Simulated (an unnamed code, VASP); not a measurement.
**Cross-check of TiO2 between VASP and the unnamed code**

Aim: how closely do two programs agree when they are given the same cell, functional and k mesh? The cell is generated by rule, not measured, and may not be a known phase. The cell comes out of the VASP series on this material, whose earlier steps may have relaxed, scaled or displaced it; both programs get it as it stands.

Main program and level: unnamed code; plane waves, with VASP 6.6.1 beside it; band structure at PBE, spin-orbit coupling, single point at PBE, spin-orbit coupling and band structure at PBE.

The structure was built from a prototype and need not be the compound's stable phase.

## Step 1: The starting structure

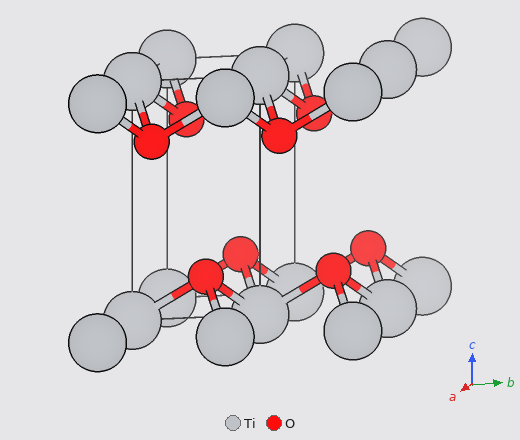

The starting structure, seen slightly off an axis (titanium light grey, oxygen red). 2×2×1 cells are drawn. Bonds to atoms that aren't drawn are left out. Some periodic images of atoms are drawn too.

## Step 2: VASP: band structure, PBE, spin-orbit coupling

The same path points are solved in both programs, so levels can be compared one by one.

Lines of VASP's logs that name or quote its potential files are left out.

Input file INCAR:

```
SYSTEM = TiO2
PREC = Accurate
ENCUT = 520
EDIFF = 1E-06
NELM = 100
ISMEAR = 0
SIGMA = 0.02
LREAL = .FALSE.
ALGO = Normal
GGA = PE
LNONCOLLINEAR = .TRUE.
MAGMOM = 0 0 0 0 0 0 0 0 0
NBANDS = 36
GGA_COMPAT = .FALSE.
LASPH = .TRUE.
LSORBIT = .TRUE.
LMAXMIX = 4
LORBIT = 11
LWAVE = .FALSE.
LCHARG = .FALSE.
KPAR = 4
ISIF = 2
```

Input file POSCAR:

```
TiO2
1.0
    2.8354978700      0.0000000000      0.0000000000
   -1.4177489350      2.4556131880      0.0000000000
    0.0000000000      0.0000000000      5.2151700000
Ti O
1 2
Direct
    0.0000000000      0.0000000000      0.0000000000
    0.3333333330      0.6666666670      0.1979284951
    0.6666666670      0.3333333330      0.8020715049
```

Input file KPOINTS:

```
Automatic mesh
0
Gamma
12 12 6
0 0 0
```

Input file KPOINTS_OPT:

```
Line mode
16
Line-mode
Reciprocal
  0.00000000   0.00000000   0.00000000 GAMMA
  0.50000000   0.00000000   0.00000000 M

  0.50000000   0.00000000   0.00000000 M
  0.33333333   0.33333333   0.00000000 K

  0.33333333   0.33333333   0.00000000 K
  0.00000000   0.00000000   0.00000000 GAMMA

  0.00000000   0.00000000   0.00000000 GAMMA
  0.00000000   0.00000000   0.50000000 A

  0.00000000   0.00000000   0.50000000 A
  0.50000000   0.00000000   0.50000000 L

  0.50000000   0.00000000   0.50000000 L
  0.33333333   0.33333333   0.50000000 H

  0.33333333   0.33333333   0.50000000 H
  0.00000000   0.00000000   0.50000000 A

  0.50000000   0.00000000   0.50000000 L
  0.50000000   0.00000000   0.00000000 M

  0.33333333   0.33333333   0.00000000 K
  0.33333333   0.33333333   0.50000000 H
```

PAW data sets: Ti_sv and O (PBE family, release 64).

On the command line:

```bash
mpirun -np 4 vasp_ncl
```

Numbers of over 12 decimals in the logs are rounded to 6 here.

Output:

```text
[banner, memory and clock lines left out]
running    4 mpi-ranks, on    1 nodes
 distrk:  each k-point on    1 cores,    4 groups
 distr:  one band on    1 cores,    1 groups

 POSCAR found type information on POSCAR TiO
 POSCAR found :  2 types and       3 ions
 LDA part: xc-table for (Slater+PW92), standard interpolation
 POSCAR, INCAR and KPOINTS ok, starting setup
 FFT: planning ... GRIDC
 FFT: planning ... GRID_SOFT
 FFT: planning ... GRID
 WAVECAR not read
 entering main loop
       N       E                     dE             d eps       ncg     rms          rms(c)
DAV:   1     0.330732985123E+03    0.33073E+03   -0.11988E+04  7200   0.153E+03
DAV:   2     0.147549956195E+02   -0.31598E+03   -0.29005E+03  7788   0.468E+02
DAV:   3    -0.307946402011E+02   -0.45550E+02   -0.44445E+02  9456   0.178E+02
DAV:   4    -0.335934441089E+02   -0.27988E+01   -0.27921E+01 10408   0.407E+01
DAV:   5    -0.336906587100E+02   -0.97215E-01   -0.97193E-01  9724   0.567E+00    0.245E+01
DAV:   6    -0.269094548518E+02    0.67812E+01   -0.23764E+01  9660   0.823E+01    0.950E+00
DAV:   7    -0.263633549312E+02    0.54610E+00   -0.50075E+00  8072   0.364E+01    0.883E+00
DAV:   8    -0.261983077839E+02    0.16505E+00   -0.39760E-01  8020   0.100E+01    0.396E+00
DAV:   9    -0.262184303536E+02   -0.20123E-01   -0.19937E-01 10420   0.739E+00    0.172E+00
DAV:  10    -0.261957839129E+02    0.22646E-01   -0.61262E-02  8660   0.421E+00    0.584E-01
DAV:  11    -0.261941807065E+02    0.16032E-02   -0.86174E-03  8992   0.111E+00    0.166E-01
DAV:  12    -0.261938705437E+02    0.31016E-03   -0.95778E-04  9732   0.352E-01    0.814E-02
DAV:  13    -0.261938641120E+02    0.64317E-05   -0.11229E-04  7932   0.960E-02    0.664E-02
DAV:  14    -0.261938540592E+02    0.10053E-04   -0.12402E-04  7648   0.106E-01    0.201E-02
DAV:  15    -0.261938542594E+02   -0.20026E-06   -0.88493E-06  7620   0.318E-02
   1 F= -.26193854E+02 E0= -.26193854E+02  d E =-.529420E-24  mag=    -0.0000    -0.0000    -0.0000
 Start KPOINTS_OPT (optional k-point list driver)
k-point batch [1-100\144]
       N       E                     dE             ncg
DAV:   1    -0.158595147387E+04   -0.66086E+05     7200
DAV:   2    -0.306073129753E+05   -0.29021E+05     8004
DAV:   3    -0.345070911059E+05   -0.38998E+04     9304
DAV:   4    -0.348086548312E+05   -0.30156E+03    10400
DAV:   5    -0.348194611414E+05   -0.10806E+02     9096
DAV:   6    -0.348196521325E+05   -0.19099E+00     9504
DAV:   7    -0.348196572841E+05   -0.51516E-02     9268
DAV:   8    -0.348196573344E+05   -0.50330E-04     8932
DAV:   9    -0.348196573351E+05   -0.70480E-06     4692
k-point batch [101-144\144]
       N       E                     dE             ncg
DAV:   1     0.308396881167E+05   -0.41269E+05     3168
DAV:   2     0.181873041528E+05   -0.12652E+05     3440
DAV:   3     0.165020408183E+05   -0.16853E+04     4108
DAV:   4     0.163775390054E+05   -0.12450E+03     4392
DAV:   5     0.163725403289E+05   -0.49987E+01     4188
DAV:   6     0.163724485516E+05   -0.91777E-01     4192
DAV:   7     0.163724461014E+05   -0.24502E-02     4156
DAV:   8     0.163724460787E+05   -0.22653E-04     3744
DAV:   9     0.163724460784E+05   -0.35542E-06     2032
```

From OUTCAR (step 2):

```text
ion  position               nearest neighbor table
   1  0.000  0.000  0.000-   2 1.94   3 1.94   3 1.94   2 1.94   3 1.94   2 1.94
   2  0.333  0.667  0.198-   1 1.94   1 1.94   1 1.94
   3  0.667  0.333  0.802-   1 1.94   1 1.94   1 1.94

  LATTYP: Found a hexagonal cell.
 ALAT       =     2.8354978700
 C/A-ratio  =     1.8392431379

 Subroutine GETGRP returns: Found 12 space group operations
 (whereof 12 operations were pure point group operations)

The static configuration has the point symmetry D_3d.

 Found    100 irreducible k-points:

   k-points           NKPTS =    100   k-points in BZ     NKDIM =    100   number of bands    NBANDS=     36

   dimension x,y,z NGX =    24 NGY =   24 NGZ =   40
   dimension x,y,z NGXF=    48 NGYF=   48 NGZF=   80

   ENCUT  =  520.0 eV  38.22 Ry    6.18 a.u.   5.27  5.27  9.70*2*pi/ulx,y,z

   NELECT =      24.0000    total number of electrons

 k-points in reciprocal lattice and weights: Automatic mesh
   0.00000000  0.00000000  0.00000000       0.001
   0.08333333  0.00000000  0.00000000       0.007
   0.16666667  0.00000000  0.00000000       0.007
   0.25000000  0.00000000  0.00000000       0.007
   0.33333333  0.00000000  0.00000000       0.007
   0.41666667  0.00000000  0.00000000       0.007
   0.50000000  0.00000000  0.00000000       0.003
   0.08333333  0.08333333  0.00000000       0.007
   0.16666667  0.08333333  0.00000000       0.014
[...]
0.33333333  0.25000000  0.50000000       0.014
   0.33333333  0.33333333  0.50000000       0.002

 average (electrostatic) potential at core
       1 -77.9297       2 -71.5532       3 -71.5532

 E-fermi :   2.2235

 k-point     1 :       0.0000    0.0000    0.0000
  band No.  band energies     occupation
    ...
     20       1.6281      1.00000
     21       2.0208      1.00000
     22       2.0208      1.00000
     23       2.0539      1.00000
     24       2.0539      1.00000
     25       5.0807      0.00000
     26       5.0807      0.00000
     27       5.0810      0.00000
     28       5.0810      0.00000
     29       6.5856      0.00000
    ...

 k-point     2 :       0.0833    0.0000    0.0000
  band No.  band energies     occupation
    ...
     20       1.6036      1.00000
     21       1.7914      1.00000
     22       1.7914      1.00000
     23       1.8673      1.00000
     24       1.8673      1.00000
     25       5.1586      0.00000
     26       5.1586      0.00000
     27       5.2728      0.00000
     28       5.2728      0.00000
     29       6.5767      0.00000
    ...

 k-point     3 :       0.1667    0.0000    0.0000
  band No.  band energies     occupation
    ...
     20       0.6636      1.00000
     21       1.5022      1.00000
     22       1.5022      1.00000
     23       2.0261      1.00000
     24       2.0261      1.00000
     25       5.2560      0.00000
     26       5.2560      0.00000
     27       5.6873      0.00000
     28       5.6873      0.00000
     29       6.5725      0.00000
    ...

  Total        5.6963685      5.6963685      0.0464262      0.0000000      0.0000000      0.0000000
  in kB      251.3338066    251.3338067      2.0484069      0.0000000      0.0000000      0.0000000
  external PRESSURE =     168.2386734 kB  Pullay stress =       0.0000000 kB

  energy-cutoff  :      520.00
  volume of cell :       36.31
      direct lattice vectors                 reciprocal lattice vectors
     2.835497870  0.000000000  0.000000000     0.352671751  0.203615131  0.000000000
    -1.417748935  2.455613188  0.000000000     0.000000000  0.407230261  0.000000000
     0.000000000  0.000000000  5.215170000     0.000000000  0.000000000  0.191748304

 POSITION                                       TOTAL-FORCE (eV/Angst)
 -----------------------------------------------------------------------------------
      0.00000      0.00000      0.00000        -0.000000      0.000000      0.000000
     -0.00000      1.63708      1.03223         0.000000      0.000000      0.002200
      1.41775      0.81854      4.18294         0.000000     -0.000000     -0.002200
 -----------------------------------------------------------------------------------
    total drift:                                0.000000      0.000000     -0.000000

  FREE ENERGIE OF THE ION-ELECTRON SYSTEM (eV)
  ---------------------------------------------------
  free  energy   TOTEN  =       -26.1938542594 eV

  energy  without entropy=      -26.1938542594  energy(sigma->0) =      -26.19385426

 Spin-Orbit-Coupling matrix elements
 Ion:    1  E_soc:     -0.0099191
 Ion:    2  E_soc:     -0.0002253
 Ion:    3  E_soc:     -0.0002253

 total charge
# of ion       s       p       d       tot
------------------------------------------
    1        2.237   6.353   1.879  10.470
    2        1.585   3.477   0.000   5.061
    3        1.585   3.477   0.000   5.061
--------------------------------------------------
tot          5.406  13.306   1.879  20.592

 magnetization (x)
# of ion       s       p       d       tot
------------------------------------------
    1       -0.000   0.000   0.000  -0.000
    2        0.000   0.000   0.000   0.000
    3        0.000   0.000   0.000   0.000
--------------------------------------------------
tot         -0.000   0.000   0.000  -0.000

 magnetization (y)
# of ion       s       p       d       tot
------------------------------------------
    1        0.000   0.000   0.000   0.000
    2        0.000   0.000   0.000   0.000
    3       -0.000   0.000   0.000  -0.000
--------------------------------------------------
tot          0.000   0.000   0.000   0.000

 magnetization (z)
# of ion       s       p       d       tot
------------------------------------------
    1        0.000  -0.000  -0.000  -0.000
    2        0.000   0.000   0.000   0.000
    3        0.000   0.000   0.000   0.000
--------------------------------------------------
tot          0.000  -0.000  -0.000  -0.000

[... 3 further parts left out ...]
```

The run ends at a pressure of 16.82 GPa, with forces up to 0.0022 eV/Å.

## Step 3: unnamed code: band structure, PBE, spin-orbit coupling

The unnamed code runs on its fully relativistic PAW (standard-fr) files.

The same cell, functional, mesh and smearing now go to the unnamed code, which takes its cutoff from its data sets.

Input file input.yaml:

```yaml
crystal:
  lattice:
    - [2.83549787, 0.0, 0.0]
    - [-1.417748935, 2.455613188, 0.0]
    - [0.0, 0.0, 5.21517]
  atoms:
    - { symbol: Ti, position: [0.0, 0.0, 0.0] }
    - { symbol: O, position: [0.333333333, 0.666666667, 0.1979284951] }
    - { symbol: O, position: [0.666666667, 0.333333333, 0.8020715049] }
hamiltonian:
  xc: pbe
  pseudopotentials: { kind: paw_fr }
magnetization:
  noncollinear: true
  spin_orbit: true
kpoints:
  mp_grid: { grid: [12, 12, 6] }
  band_path:
    path:
      - [0.0, 0.0, 0.0]
      - [0.13333, 0.0, 0.0]
      - [0.3, 0.0, 0.0]
      - [0.46667, 0.0, 0.0]
      - [0.46667, 0.06667, 0.0]
      - [0.41111, 0.17778, 0.0]
      - [0.35556, 0.28889, 0.0]
      - [0.28889, 0.28889, 0.0]
      - [0.17778, 0.17778, 0.0]
      - [0.13333, 0.13333, 0.0]
      - [0.06667, 0.06667, 0.0]
      - [0.0, 0.0, 0.03333]
      - [0.0, 0.0, 0.2]
      - [0.0, 0.0, 0.36667]
      - [0.0, 0.0, 0.5]
      - [0.16667, 0.0, 0.5]
      - [0.3, 0.0, 0.5]
      - [0.46667, 0.0, 0.5]
      - [0.5, 0.0, 0.5]
      - [0.46667, 0.06667, 0.5]
      - [0.41111, 0.17778, 0.5]
      - [0.35556, 0.28889, 0.5]
      - [0.28889, 0.28889, 0.5]
      - [0.17778, 0.17778, 0.5]
      - [0.06667, 0.06667, 0.5]
      - [0.5, 0.0, 0.46667]
      - [0.5, 0.0, 0.3]
      - [0.5, 0.0, 0.13333]
      - [0.33333, 0.33333, 0.0]
      - [0.33333, 0.33333, 0.16667]
      - [0.33333, 0.33333, 0.33333]
      - [0.33333, 0.33333, 0.5]
    npoints: 1
scf:
  occupations: { method: gaussian, width: 0.02 }
  n_extra_bands: 14
output:
  forces: true
  stress: true
  eigenvalues: true
  write_density: true
  write_potential: true
  elf: true
  volumetric_format: npy
```

On the command line:

```bash
dft run input.yaml --threads 2 --pin off --max-ram 4608MiB --backend cpu --events-out ev --progress --plain --runs-dir out
```

Output:

```text
scf.n_extra_bands = 14 over 24 filled bands (N_el = 24.0): the run solves 38 bands
Engine: dft, x86_64-unknown-linux-gnu
Pseudopotentials: kind: paw_fr
Pseudopotential: Ti, paw_fr, valence charge 12, recommended cutoff 420 eV (normal), Ti.paw#standard-fr
Pseudopotential: O, paw_fr, valence charge 6, recommended cutoff 420 eV (normal), O.paw#standard-fr
Functional definition: PBE
  parameter kappa = 0.804
  parameter beta = 0.066725
  exchange = pbe_x(kappa = kappa, mu = beta*pi^2/3)
  correlation = pbe_c(beta = beta)
non-collinear run that drives no moment, with spin-orbit: no starting moment large enough to seed its density (crystal.atoms[].spin), no starting occupations that ask for one, no magnetisation constraint and no magnetic field, so the semilocal B_xc is pinned to zero
Crystal: 3 atoms, lattice volume = 36.313 Å³
Basis set: ecut = 420 eV, 701 PW (Γ), exchange–correlation on 40×40×72 points (8 copies of the dense FFT grid, shifted against one another)
Bands: 38, of which v1, the nominal top of the filled ones, is band 24 counted from 1 (23 counted from 0)
Symmetry: 12 space group operations + 12 with time reversal
Magnetic group: BNS 164.86 (UNI 1316), of the structure as read, at distance tolerance 3.3e-5 Å
k-points: 100 of 864
Projection manifold: j_resolved (fully-relativistic pseudo-atomic orbitals)
Non-local potential: Ti, projectors of the file, l = 0: 3, l = 1: 4, l = 2: 6, l = 3: 2
Non-local potential: O, projectors of the file, l = 0: 2, l = 1: 4, l = 2: 2
PAW form: soft (Blöchl's): semilocal exchange-correlation on the pseudo side does not see the compensation charge
PAW one-centre angular grid: Ti, 590 points (default); XC on 96 Gauss nodes
PAW one-centre angular grid: O, 110 points (default); XC on 64 Gauss nodes
Initial density: superposition of atomic densities (chi_scale 0.1, normalization cell, long waves kept (reshape's long-wave potential 0.13 eV rms))
Initial wavefunctions: pseudopotential atomic-orbital guess
Functional: x = pbe(κ = 0.804, μ = 0.219515), c = pbe(β = 0.066725)
SCF iter   1: F=—  HF=-3638.965770 eV  |F-HF|=—  |Δ(HF+E_count)|=         —  Δρ=6.28e-2  dr2=3.05e0  dr2_m=0.00e0 (ungated)  ethr=3.10e-3  |M|=0.00e0 ∫|m|=0.00e0 μB  |m|>n=0.0e0 m-floor=0.0e0 τ_xc=0.0e0  β_m=0.30  ⟨swp⟩=8.0  Hψ=10404  notcnv=0  defer=144
preconditioner: auto → none  [insulator: Δε(μ)=2.164 eV  Ē_g=13.161 eV  σ=0.020 eV  W_gap=1.00  n_scr=4 (ndim 8)  ℏωp=24.6 eV  f_vac=0.136  D(μ)=0.00/eV (n_scr^D=0)  ε∞_Penn≈4.5]
SCF iter   2: F=—  HF=-3638.242476 eV  |F-HF|=—  |Δ(HF+E_count)|=   7.23e-1  Δρ=4.91e-2  dr2=8.91e-1  dr2_m=0.00e0 (ungated)  ethr=3.10e-3  |M|=0.00e0 ∫|m|=0.00e0 μB  |m|>n=0.0e0 m-floor=0.0e0 τ_xc=0.0e0  β_m=0.33  ⟨swp⟩=2.4  Hψ=3244  notcnv=0  defer=800
SCF iter   3: F=—  HF=-3638.111836 eV  |F-HF|=—  |Δ(HF+E_count)|=   1.31e-1  Δρ=2.93e-2  dr2=2.64e-1  dr2_m=0.00e0 (ungated)  ethr=3.10e-3  |M|=0.00e0 ∫|m|=0.00e0 μB  |m|>n=0.0e0 m-floor=0.0e0 τ_xc=0.0e0  β_m=0.33  ⟨swp⟩=2.0  Hψ=2600  notcnv=0  defer=800
SCF iter   4: F=—  HF=-3638.092844 eV  |F-HF|=—  |Δ(HF+E_count)|=   1.90e-2  Δρ=1.27e-2  dr2=2.08e-2  dr2_m=0.00e0 (ungated)  ethr=1.10e-3  |M|=0.00e0 ∫|m|=0.00e0 μB  |m|>n=0.0e0 m-floor=0.0e0 τ_xc=0.0e0  β_m=0.57  ⟨swp⟩=2.5  Hψ=2762  notcnv=0  defer=800
SCF iter   5: F=—  HF=-3638.103731 eV  |F-HF|=—  |Δ(HF+E_count)|=   1.09e-2  Δρ=1.40e-3  dr2=6.45e-4  dr2_m=0.00e0 (ungated)  ethr=8.66e-5  |M|=0.00e0 ∫|m|=0.00e0 μB  |m|>n=0.0e0 m-floor=0.0e0 τ_xc=0.0e0  β_m=0.58  ⟨swp⟩=2.6  Hψ=2835  notcnv=0  defer=800
SCF iter   6: F=—  HF=-3638.103788 eV  |F-HF|=—  |Δ(HF+E_count)|=   5.68e-5  Δρ=2.23e-4  dr2=4.45e-6  dr2_m=0.00e0 (ungated)  ethr=2.69e-6  |M|=0.00e0 ∫|m|=0.00e0 μB  |m|>n=0.0e0 m-floor=0.0e0 τ_xc=0.0e0  β_m=0.67  ⟨swp⟩=2.4  Hψ=2628  notcnv=0  defer=800
SCF iter   7: F=—  HF=-3638.103793 eV  |F-HF|=—  |Δ(HF+E_count)|=   5.01e-6  Δρ=4.89e-5  dr2=2.08e-7  dr2_m=0.00e0 (ungated)  ethr=1.85e-8  |M|=0.00e0 ∫|m|=0.00e0 μB  |m|>n=0.0e0 m-floor=0.0e0 τ_xc=0.0e0  β_m=0.76  ⟨swp⟩=2.1  Hψ=2564  notcnv=0  defer=800
SCF iter   8: F=-3638.103793 eV  HF=-3638.103793 eV  |F-HF|=2.34e-9  |Δ(HF+E_count)|=   2.47e-7  Δρ=4.10e-6  dr2=4.29e-9  dr2_m=0.00e0 (ungated)  ethr=4.17e-10  |M|=0.00e0 ∫|m|=0.00e0 μB  |m|>n=0.0e0 m-floor=0.0e0 τ_xc=0.0e0  ⟨swp⟩=17.0  Hψ=14933  notcnv=0
SCF 1 converged in 8 iterations: F = -3638.103793 eV  dr2 = 4.29e-9
  greatest PAW one-centre occupation: 0.999 electrons in one spin orbital (limit 2), on the Ti atom at site 0 (counted from 0), in its partial waves of l = 0
NSCF: frozen V_eff on 32 k-points
SCF converged after 8 iterations
Magnetization: |M| = 0.0000 μB,  M = (+0.0000, +0.0000, +0.0000) μB
Absolute magnetization: 0.0000 μB (∫|m|)
  site 0: m = (+0.0000, +0.0000, +0.0000) μB, |m| = 0.0000 μB  (R = 0.80 Å)
  site 1: m = (+0.0000, +0.0000, +0.0000) μB, |m| = 0.0000 μB  (R = 0.80 Å)
  site 2: m = (+0.0000, +0.0000, +0.0000) μB, |m| = 0.0000 μB  (R = 0.80 Å)
Free energy (F): -3638.103793 eV
Harris-Foulkes:  -3638.103793 eV  (|F-HF|=2.34e-9)
Internal energy: -3638.103793 eV  (E = F + TS)
E sigma→0 (E₀):  -3638.103793 eV
Fermi energy:    7.182081 eV
--- Per-component energies (eV) ---
  E_band       = -259.757047
  E_kinetic    = 627.904230
  E_local      = -2416.302564  (includes V_loc(G=0)·N_el)
  E_nonlocal   = 98.850305
  E_hartree    = 991.151633
  E_xc         = -247.496938
  E_vxc        = -313.534086  (∫ρ·V_xc dr)
  E_paw        = -1361.751871  (= ΣΔE_a)
  E_vpaw       = -238.983472  (= ΣTr[D̂ρ^β])
  E_aug_tail   = 0.005086  (compensation charges beyond the density's cutoff)
  E_ewald      = -1330.463674
  E_smearing   = -0.000000  (= −TS)
  E_closure    = -0.000000  (closes the sum)
  Σ components = -3638.103793   (vs F -3638.103793, Δ=0.00e0)
--- Forces (eV/Å), atoms counted from 1 ---
  atom   1  Ti    -0.00000000     0.00000000     0.00000000
  atom   2  O      0.00000000     0.00000000    -0.07430323
  atom   3  O      0.00000000    -0.00000000     0.07430323
  max |Σ_I F_I| component: 4.63e-18 eV/Å
--- Stress (GPa, compression-positive) ---
       24.336099       0.000000       0.000000
        0.000000      24.336099      -0.000000
        0.000000      -0.000000      -0.165576
  P = ⅓ Tr σ = 16.1689 GPa (161.689 kbar)
--- Band table (eV; the first three rows and the last of 100) ---
  k-point 0: bands = [... 20 lower, 5.7172, 5.7172, 5.7502, 5.7502, 8.7969, 8.7969, 8.7973, 8.7973, ... 10 higher]
  k-point 1: bands = [... 20 lower, 5.7136, 5.7136, 5.7469, 5.7469, 8.7960, 8.7960, 8.7965, 8.7965, ... 10 higher]
  k-point 2: bands = [... 20 lower, 5.7064, 5.7064, 5.7400, 5.7400, 8.7944, 8.7944, 8.7949, 8.7949, ... 10 higher]
  k-point 99: bands = [... 20 lower, 4.0821, 4.0821, 4.5170, 4.5170, 9.3624, 9.3624, 10.1317, 10.1317, ... 10 higher]
```

Wall time 14 s (2 threads of Intel Xeon 6975P-C (Granite Rapids), shared host); peak memory 0.58 GiB.

(Continued in part 2 of 2.)

[Lines on the potential files, build, host, timing and source positions are cut from VASP's logs without a mark.]

[Logs are printed without paths, hosts, clocks, repeated set-up lines and the standing remarks that a program may print on its own settings, such as how far it seeks lower states.]

[Hosts, paths, dates, database ids (printed as entryN), source tags and the programs' standing remarks are cut or masked in the printed files.]
